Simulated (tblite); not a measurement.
**B2NH5O (SMILES BOBN): IPEA1-xTB**

What is the energy change on altering one bond length of B2NH5O at IPEA1-xTB? The job is set up through a Python script.

The calculation is run with tblite 0.8.0.

21 further runs of the same task are left out: 21 set aside as unsound or not needed.

## 1. The system as given

The species is B2NH5O (9 atoms), meant as a singlet with charge 0. As SMILES, `BOBN`. The shape is that of a GFN2-xTB optimisation. This is one conformer, not always the lowest.

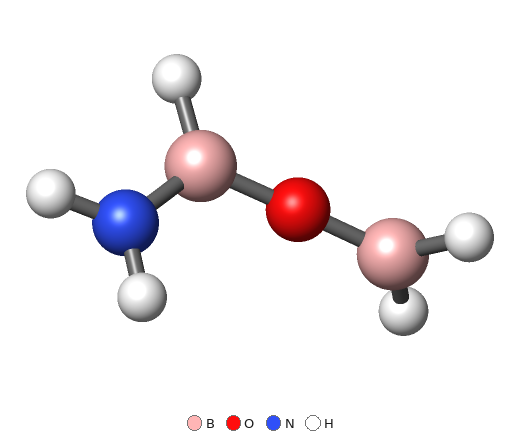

The structure, seen from a chosen angle (boron pink, oxygen red, nitrogen blue, hydrogen white).

## 2. Energy and forces at IPEA1-xTB

script.py

```python
"""IPEA1-xTB energy and gradient"""
import json
import numpy as np
from tblite.interface import Calculator

symbols = ["B", "O", "B", "N", "H", "H", "H", "H", "H"]
numbers = np.array([5, 8, 5, 7, 1, 1, 1, 1, 1])
positions = np.array([
    [-0.554830, 1.774420, 0.183280],
    [-0.246110, 0.526480, 0.337160],
    [0.079630, -0.748010, 0.469550],
    [0.590370, -1.467420, -0.621680],
    [-1.652690, 2.076220, -0.143520],
    [0.259820, 2.612800, 0.374500],
    [-0.057600, -1.287220, 1.506670],
    [0.726140, -1.053970, -1.527620],
    [0.855280, -2.433300, -0.578330],
]) / 0.5291772  # angstrom to bohr

tb = Calculator("IPEA1-xTB", numbers, positions, charge=0, uhf=0)
tb.set("verbosity", 0)
tb.set("accuracy", 0.1)
tb.add("spin-polarization", 1.0)
res = tb.singlepoint()

print(f"Total energy: {res.get('energy') * 2625.4996:.8f} kJ/mol")
eps = np.atleast_2d(res.get("orbital-energies")) * 27.211386
occ = np.atleast_2d(res.get("orbital-occupations"))
filled = occ.sum(axis=0) if eps.shape[0] == 1 else occ[0]
homo = np.nonzero(filled > 0.5)[0].max()
print(f"HOMO {eps[0, homo]:.4f} eV")
if homo + 1 < eps.shape[1]:
    print(f"LUMO {eps[0, homo + 1]:.4f} eV, gap {eps[0, homo + 1] - eps[0, homo]:.4f} eV")
mu = res.get("dipole") * 2.541746
print(f"dipole: {np.linalg.norm(mu):.4f} D, components " + " ".join(f"{c:.4f}" for c in mu))
q = res.get("charges")
g = res.get("gradient")
print("atom     charge      dE/dx        dE/dy        dE/dz   (Eh/bohr)")
for i, s in enumerate(symbols):
    print(f"{s:<2}{i + 1:<3} {q[i]:9.4f} {g[i, 0]:12.7f} {g[i, 1]:12.7f} {g[i, 2]:12.7f}")
print(f"gradient norm {np.linalg.norm(g):.6f} Eh/bohr")
out = {k: np.asarray(res.get(k)).tolist() for k in ("energy", "gradient", "charges", "dipole", "orbital-energies", "orbital-occupations")}
out.update(symbols=symbols, positions=(positions * 0.529177210903).tolist())
json.dump(out, open("results.json", "w"))
```

On the command line:

```console
$ python script.py
```

The log of the run:

```text
Total energy: -38565.79017858 kJ/mol
HOMO -12.4770 eV
LUMO -6.9226 eV, gap 5.5543 eV
dipole: 3.0398 D, components 1.1239 -2.1915 -1.7818
atom     charge      dE/dx        dE/dy        dE/dz   (Eh/bohr)
B 1      0.0283    0.0057065   -0.0235766    0.0034842
O 2     -0.1656    0.0029642   -0.0114121    0.0015519
B 3      0.0514   -0.0102791    0.0374147   -0.0015464
N 4     -0.3037    0.0058170   -0.0123276   -0.0081134
H 5     -0.0102    0.0090333    0.0007710    0.0023062
H 6     -0.0103   -0.0080856   -0.0041242   -0.0025043
H 7      0.0132    0.0023403    0.0019434   -0.0106247
H 8      0.2017   -0.0034269   -0.0012551    0.0134763
H 9      0.1952   -0.0040695    0.0125666    0.0019701
gradient norm 0.056331 Eh/bohr
```

Wall time 0.17 s (1 thread of Intel Xeon at 2.70GHz, shared host).

## 3. The distorted shape

run.py

```python
"""IPEA1-xTB energy and gradient"""
import json
import numpy as np
from tblite.interface import Calculator

symbols = ["B", "O", "B", "N", "H", "H", "H", "H", "H"]
numbers = np.array([5, 8, 5, 7, 1, 1, 1, 1, 1])
positions = np.array([  # bohr
    [-1.279392, 3.115527, 0.292148],
    [-0.695996, 0.757262, 0.582939],
    [-0.080436, -1.651175, 0.833120],
    [0.884723, -3.010663, -1.229006],
    [-3.354047, 3.685847, -0.325415],
    [0.490989, 4.937476, 0.707702],
    [-0.339763, -2.670134, 2.792993],
    [1.141291, -2.229355, -2.940985],
    [1.385330, -4.835911, -1.147086],
])

tb = Calculator("IPEA1-xTB", numbers, positions, charge=0, uhf=0)
tb.set("accuracy", 0.1)
tb.add("spin-polarization", 1.0)
res = tb.singlepoint()

print(f"E(total): {res.get('energy') * 627.5095:.8f} kcal/mol")
eps = np.atleast_2d(res.get("orbital-energies")) * 27.211386
occ = np.atleast_2d(res.get("orbital-occupations"))
filled = occ.sum(axis=0) if eps.shape[0] == 1 else occ[0]
homo = np.nonzero(filled > 0.5)[0].max()
print("  MO   occupation   energy/eV")
for i in range(max(0, homo - 4), min(eps.shape[1], homo + 5)):
    print(f"{i + 1:4d} {filled[i]:10.4f} {eps[0, i]:12.4f}")
mu = res.get("dipole") * 2.541746
print(f"dipole: {np.linalg.norm(mu):.4f} D, components " + " ".join(f"{c:.4f}" for c in mu))
q = res.get("charges")
g = res.get("gradient")
print("atom     charge      dE/dx        dE/dy        dE/dz   (Eh/bohr)")
for i, s in enumerate(symbols):
    print(f"{s:<2}{i + 1:<3} {q[i]:9.4f} {g[i, 0]:12.7f} {g[i, 1]:12.7f} {g[i, 2]:12.7f}")
print(f"gradient norm {np.linalg.norm(g):.6f} Eh/bohr")
out = {k: np.asarray(res.get(k)).tolist() for k in ("energy", "gradient", "charges", "dipole", "orbital-energies", "orbital-occupations")}
out.update(symbols=symbols, positions=(positions * 0.529177210903).tolist())
json.dump(out, open("results.json", "w"))
```

On the command line:

```console
$ python run.py
```

The log of the run:

```text
------------------------------------------------------------
  cycle        total energy    energy error   density error
------------------------------------------------------------
      1     -14.42219647005  -1.4636180E+01   4.0770391E-01
      2     -14.64133571083  -2.1913924E-01   2.4115955E-01
      3     -14.65101653561  -9.6808248E-03   1.2063770E-01
      4     -14.67533944191  -2.4322906E-02   1.4195738E-02
      5     -14.67685647774  -1.5170358E-03   3.3577870E-03
      6     -14.67693562120  -7.9143459E-05   1.2372320E-03
      7     -14.67694055714  -4.9359428E-06   2.8378614E-04
      8     -14.67694066239  -1.0525069E-07   9.7500401E-05
      9     -14.67694067544  -1.3045950E-08   7.3402508E-06
     10     -14.67694067562  -1.8300383E-10   9.7657487E-07
------------------------------------------------------------

 total:                                   0.009 sec
E(total): -9209.91970489 kcal/mol
  MO   occupation   energy/eV
   7     1.0000     -16.9308
   8     1.0000     -16.1070
   9     1.0000     -14.4298
  10     1.0000     -14.0679
  11     1.0000     -12.4636
  12     0.0000      -6.8793
  13     0.0000      -6.4428
  14     0.0000      -5.6605
  15     0.0000      -4.0361
dipole: 3.1697 D, components 0.9444 -2.4066 -1.8339
atom     charge      dE/dx        dE/dy        dE/dz   (Eh/bohr)
B 1      0.0332   -0.0426065   -0.0654987   -0.0082896
O 2     -0.1660    0.0035813   -0.0231837    0.0023399
B 3      0.0522   -0.0116043    0.0382520   -0.0015866
N 4     -0.3025    0.0056938   -0.0126068   -0.0085790
H 5     -0.0079    0.0050217   -0.0017038    0.0012406
H 6     -0.0198    0.0448659    0.0514015    0.0099409
H 7      0.0132    0.0023100    0.0019737   -0.0105723
H 8      0.2018   -0.0034259   -0.0012776    0.0134730
H 9      0.1958   -0.0038360    0.0126433    0.0020331
gradient norm 0.117785 Eh/bohr
```

Run time: 0.25 s. Hardware: 1 thread of Intel Xeon at 2.70GHz, shared host.

## 4. Results

Level: IPEA1-xTB.

| quantity | value |
| --- | --- |
| first shape: total energy | -14.68893 Eh |
| first shape: dipole moment | 3.04 D |
| first shape: HOMO energy | -12.48 eV |
| first shape: LUMO energy | -6.92 eV |
| first shape: HOMO–LUMO gap | 5.55 eV |
| first shape: largest force on an atom | 1.997 eV/Å |
| distorted shape: total energy | -14.67694 Eh |
| distorted shape: dipole moment | 3.17 D |
| distorted shape: HOMO energy | -12.46 eV |
| distorted shape: LUMO energy | -6.88 eV |
| distorted shape: HOMO–LUMO gap | 5.58 eV |
| distorted shape: largest force on an atom | 4.041 eV/Å |
| energy change with the B1–H6 bond stretched from 1.185 to 1.362 Å | 0.326 eV |

With the B1–H6 bond stretched from 1.185 to 1.362 Å the energy rises by 0.33 eV (31.5 kJ/mol). The first shape isn't relaxed at this level, so the change isn't measured from a minimum. The largest force (first shape) is 2.00 eV/Å: the shape isn't a stationary point for this species at this level.
